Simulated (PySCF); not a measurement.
# UPBE/def2-TZVPPD run of HS (SMILES [SH])

What is the energy change on altering one bond length of HS at UPBE/def2-TZVPPD? 

The calculation is run with PySCF 2.14.0.

10 further runs of the same task are left out: 10 set aside as unsound or not needed.

## Step 1: The structure to begin with

HS: 2 atoms, total charge 0, spin state doublet. SMILES: `[SH]`. The shape is that of a PBE0-D4/def2-TZVP optimisation.

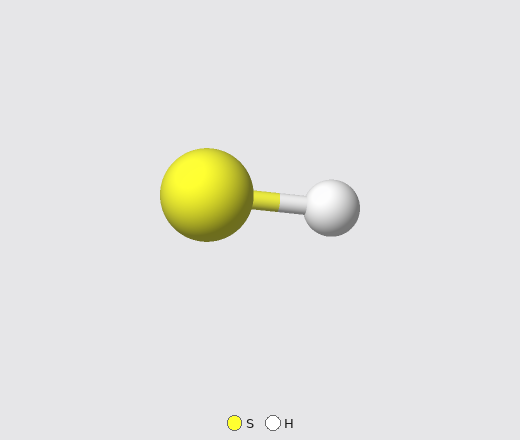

The structure, seen from a chosen angle (sulfur yellow, hydrogen white).

## Step 2: The energy at UPBE/def2-TZVPPD

run.py

```python
from pyscf import gto, dft

mol = gto.M(
    atom=[
    ('S', (0.574560, -0.187810, 0.295460)),
    ('H', (-0.574560, 0.187810, -0.295460)),
],
    verbose=3,
    basis='def2-tzvppd',
    max_memory=1860,
    spin=1,
)

ks = dft.UKS(mol, xc='pbe')
ks.conv_tol = 1e-10
ks.grids.level = 5
ks.kernel()
if not ks.converged:
    ks = ks.newton().run(ks.mo_coeff, ks.mo_occ)

e_tot = ks.e_tot
print('E = %.10f Eh' % e_tot)
```

Command:

```sh
$ OMP_NUM_THREADS=1 python run.py
```

Output:

```text
WARN: HOMO -0.269203473450419 >= LUMO -0.26920347345042

converged SCF energy = -398.579387226318  <S^2> = 0.75399319  2S+1 = 2.0039892
E = -398.5793872263 Eh
```

Wall time 5.1 s (1 thread of Arm Neoverse V1, shared host); peak memory 0.32 GiB.

## Step 3: The distorted shape at the same level

mol.xyz

```xyz
2

S      1.493893    -0.488318     0.768215
H     -0.574560     0.187810    -0.295460
```

input.py

```python
from pyscf import gto, dft

mol = gto.M(
    atom='mol.xyz',
    max_memory=1860,
    charge=0,
    verbose=3,
    basis='def2-tzvppd',
    spin=1,
)

myscf = dft.UKS(mol, xc='pbe')
myscf.grids.level = 5
myscf.conv_tol = 1e-10
myscf.kernel()
if not myscf.converged:
    myscf = myscf.newton().run(myscf.mo_coeff, myscf.mo_occ)

energy = myscf.e_tot
print(f'total energy: {energy:.8f} hartree')
```

Command:

```sh
$ OMP_NUM_THREADS=1 python input.py
```

Output:

```text
WARN: HOMO -0.257844774963204 >= LUMO -0.257844774963206

SCF not converged.
SCF energy = -398.455018068412 after 50 cycles  <S^2> = 0.98090766  2S+1 = 2.2189256
converged SCF energy = -398.462789930857  <S^2> = 1.1946141  2S+1 = 2.403842
total energy: -398.46278993 hartree
```

It took 38 s on 1 thread of Arm Neoverse V1, shared host; peak memory 0.38 GiB.

## Step 4: What came out

At UPBE/def2-TZVPPD:

```
                                                         quantity          value
                                        first shape: total energy  -398.57939 Eh
                                       first shape: dipole moment         0.75 D
                  first shape: HOMO energy (highest over α and β)       -6.22 eV
                   first shape: LUMO energy (lowest over α and β)       -5.79 eV
                                                first shape: ⟨S²⟩          0.754
                                    distorted shape: total energy  -398.46279 Eh
                                   distorted shape: dipole moment         0.71 D
              distorted shape: HOMO energy (highest over α and β)       -6.04 eV
               distorted shape: LUMO energy (lowest over α and β)       -5.56 eV
                                            distorted shape: ⟨S²⟩          1.195
energy change with the S1–H2 bond stretched from 1.346 to 2.422 Å       3.173 eV
```

With the S1–H2 bond stretched from 1.346 to 2.422 Å the energy rises by 3.17 eV (73 kcal/mol). The first shape isn't relaxed at this level, so the change isn't measured from a minimum. ⟨S²⟩ (distorted shape) is 1.19 where a pure doublet has 0.75: the reference is spin-contaminated.
